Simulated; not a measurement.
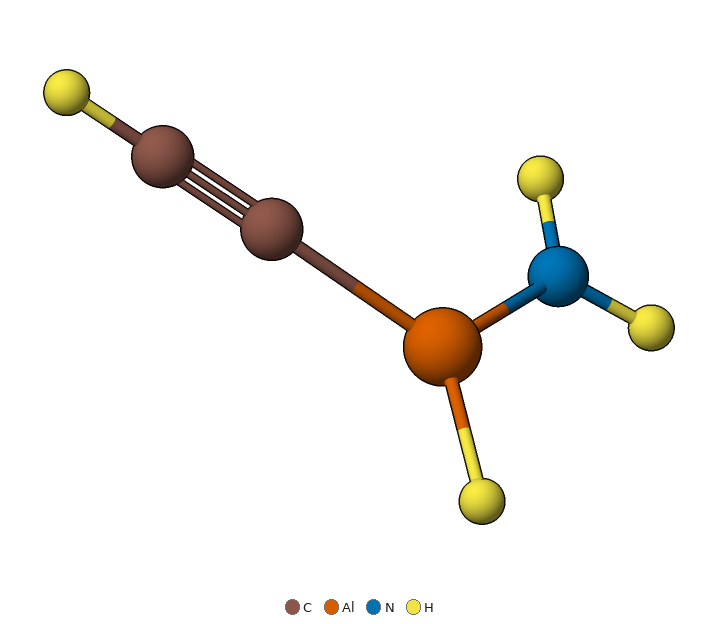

The structure as it stands in the input.

Input:

```yaml
crystal:
  periodic: [false, false, false]
  atoms:
    - {symbol: C, position_ang: [1.086520, 1.958167, -1.131732]}
    - {symbol: C, position_ang: [0.551279, 1.162973, -0.392639]}
    - {symbol: Al, position_ang: [-0.292767, -0.063630, 0.799900]}
    - {symbol: N, position_ang: [-0.635574, -1.680102, 0.191089]}
    - {symbol: H, position_ang: [1.558191, 2.658593, -1.783391]}
    - {symbol: H, position_ang: [-0.681870, 0.320361, 2.277869]}
    - {symbol: H, position_ang: [-0.417713, -1.999818, -0.738763]}
    - {symbol: H, position_ang: [-1.075966, -2.413644, 0.721870]}
basis:
  gaussian: {orbitals: def2-SVP}
hamiltonian: {xc: {name: r2SCAN}}
md: {timestep: 2 fs, n_steps: 50, ensemble: nvt_nose_hoover, temperature: 300, initial_velocities: maxwell_boltzmann, seed: 755}
```

It was started with:

```sh
dft run in.yaml --threads 2 --pin off --events-out ev --progress --plain --max-ram 4352MiB
```

Result (its end):

```
mean field -10217.41151843 eV, -375.4829476922 hartree, gradient 2.0e-5 eV, S^2 0.000000; 1 other end points of the search recorded, 0 dependent functions left out
the calculation of the forces begins
reference -10217.41152937 eV, -375.4829480939 hartree; 18, 18 occupied and 62, 62 virtual orbitals, 913 factors
md step    50: t =   100.00 fs  T =   240.1 K  F+E_penalty+E_count = -10217.41151843 eV  E_kin = 0.186184 eV  conserved = -10217.29432615 eV  (28 SCF iters)
Total energy: -10217.41152937 eV, -375.4829480939 hartree
Atom 0 at     1.073982     1.921209    -1.186072 Å, force     0.388617     0.495027     0.435191 eV/Å
Atom 1 at     0.557699     1.179093    -0.345717 Å, force     0.283892     0.294129    -0.869554 eV/Å
Atom 2 at    -0.296780    -0.060092     0.822334 Å, force    -0.163569    -0.131444     0.070814 eV/Å
Atom 3 at    -0.626000    -1.673517     0.172107 Å, force    -0.703919    -1.474577     0.306199 eV/Å
Atom 4 at     1.622150     2.694227    -1.750056 Å, force    -0.556033    -0.741144     0.234047 eV/Å
Atom 5 at    -0.707893     0.401752     2.262884 Å, force    -0.049189    -0.082246     0.180293 eV/Å
Atom 6 at    -0.403286    -1.910094    -0.782533 Å, force     0.345548     0.276847    -0.596390 eV/Å
Atom 7 at    -1.081045    -2.558282     0.498937 Å, force     0.454652     1.363407     0.239399 eV/Å
Dipole moment:    -0.005266    -0.256241    -0.194907 e Å
```

The run converged.

Timing: the run behind this (8 atoms in its input) took 1.7 min on 2 threads of Arm Neoverse V1. The host was shared with other jobs. The program was a development build.
